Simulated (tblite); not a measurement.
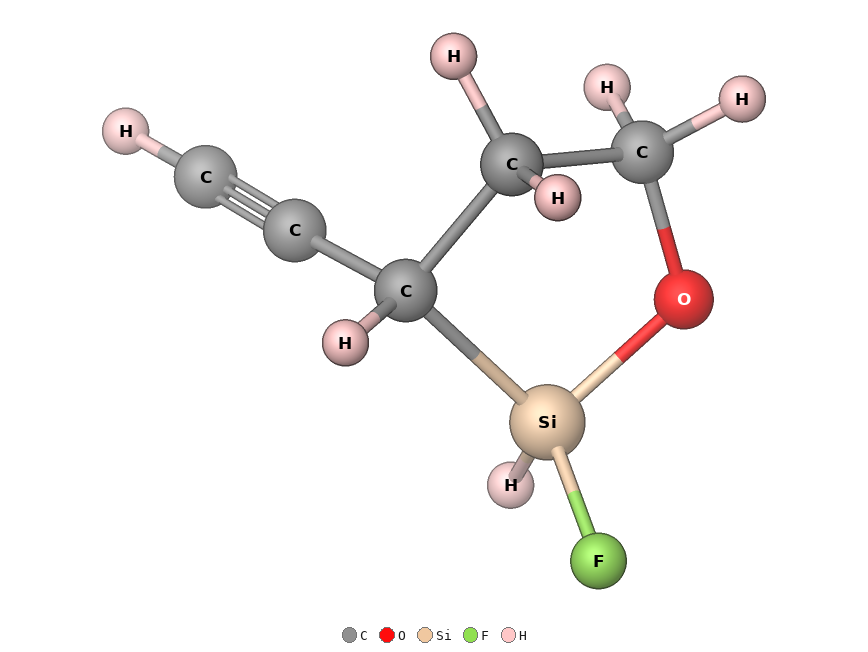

Depth is shown by fading: the farther an atom, the more it takes the colour of the background. The computed structure is the end point of a GFN2-xTB optimisation. A GFN2-xTB frequency run at this geometry shows a minimum.

**Which symmetry elements does this geometry have?**

It has no symmetry element but the identity, so the point group is C1. The group has 1 operation. The geometry is chiral, and symmetry allows a dipole moment.

The GFN2-xTB harmonic vibrations run behind this (15 atoms in its input) took 1.5 s on one thread of Intel Xeon at 2.5 GHz, with a peak memory of 0.18 GiB. The host was shared, so the time is rough.
